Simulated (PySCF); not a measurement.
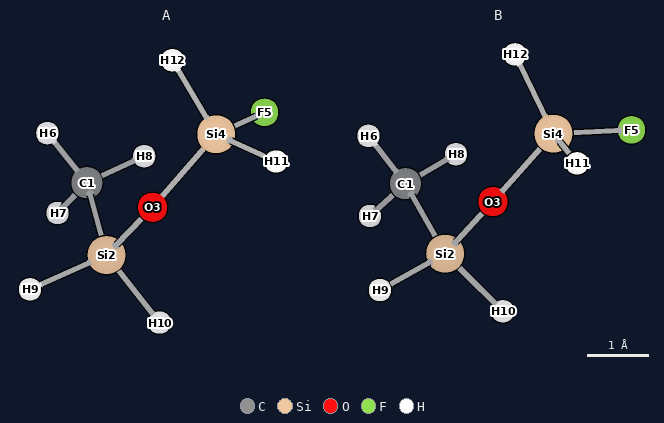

Two geometries of CH$_{7}$FOSi$_{2}$, drawn at one scale. One is the start of a relaxation, the other its converged end. Style: ball-and-stick. Shown from a free direction.

These are results of PBE0-D3(BJ)/def2-SVP geometry optimisation, gas phase (PySCF), not measurements. 

> Which of the two is the end point?

Structure A is the relaxed one. The start comes from GFN2-xTB. Its atoms were then displaced at random by about 0.01 Å. F5 moves most after the best rigid fit: 0.83 Å. Largest moves by element: F 0.83 Å, H 0.63 Å, O 0.30 Å, C 0.22 Å, Si 0.15 Å. Among the contacts that change: Si4–H11 1.414 → 1.483 Å, Si2–O3 1.617 → 1.674 Å, Si2–H10 1.452 → 1.493 Å, Si2–H9 1.456 → 1.491 Å. Among the angles between lasting bonds that change: Si2–O3–Si4 160.4° → 142.4°, H11–Si4–H12 119.9° → 112.6°, H9–Si2–H10 114.2° → 109.1°. Among other motions, groups turn about O3–Si4 by about 25°. Over 19 geometry steps the energy falls by 0.272 eV. The run took 2.2 min on 1 thread of Intel(R) Xeon(R) Platinum 8259CL CPU @ 2.50GHz (shared host).
